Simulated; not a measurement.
This input was run:

```
crystal:
  lattice:
    - [3.6180013998, 0.0, 0.0]
    - [0.0, 3.6180013998, 0.0]
    - [0.0, 0.0, 3.6180013998]
  atoms:
    - { symbol: Gd, position: [0.0, 0.0, 0.0], spin: 7.0 }
    - { symbol: Zn, position: [0.5, 0.5, 0.5] }
basis:
  ecutwfc: 420
  ecutrho_ratio: 4
kpoints:
  mp_grid: { grid: [8, 8, 8] }
hamiltonian:
  xc: lda
  hubbard:
    sites: [{ species: Gd, l: f, u_eff: linear-response, starting_u: 6.0 }]
    lr: { qmesh: [2, 2, 2] }
scf:
  occupations: { method: gaussian, width: 0.05 }
output:
  forces: true
  stress: true
  eigenvalues: true
  populations: true
  hubbard: { sites: [{ species: Gd, l: f }] }
  dos: { projected: true, de: 0.02 }
  write_density: true
  write_potential: true
  elf: true
  volumetric_format: npy
magnetization:
  spin_polarized: true
checkpoint:
  read: start.run
  write: ck
  compress: false
  write_wavefunctions: false
  write_every: 100000
```

Run as:
```bash
dft run input.yaml --threads 4 --pin off --max-ram 6144MiB --backend cpu --events-out ev --progress --plain --runs-dir out
```

What will the density of states look like?

It is a metal. The density of states at the Fermi level is about 1.7 per eV and cell (mean within 0.25 eV), or 0.87 per atom. By projected weight, the states within 0.3 eV of the Fermi level are Gd 5d (90 %); the projections cover about 80 % of the total there. At the Fermi level spin up gives about 1.1 and spin down about 0.64 states per eV, a polarisation (up − down)/(up + down) of about 0.3. The two spin channels differ: the cell has a net moment of 7.6 μB, with spin up in the majority.

The cell is at −6 GPa in this functional. Spin-orbit coupling is left out, which matters for Gd.

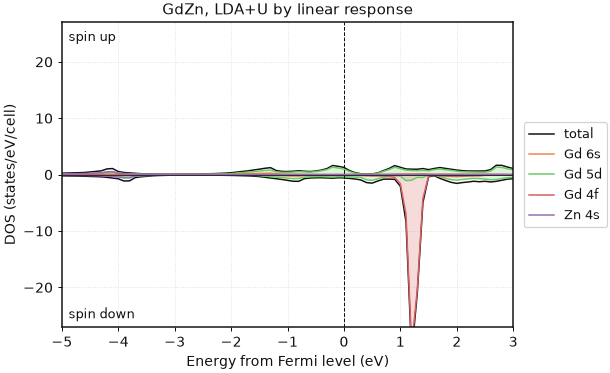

Density of states. Energies are counted from the Fermi level. The partial curves are projected on Löwdin-orthogonalised atomic shells. Spin-down states are drawn negative.

The run behind this (2 atoms in its input) needed 23 s (wall time) on 4 threads of Arm Neoverse V2, with a peak memory of 0.61 GiB. The host was shared, so the time is rough. The program was a development build.
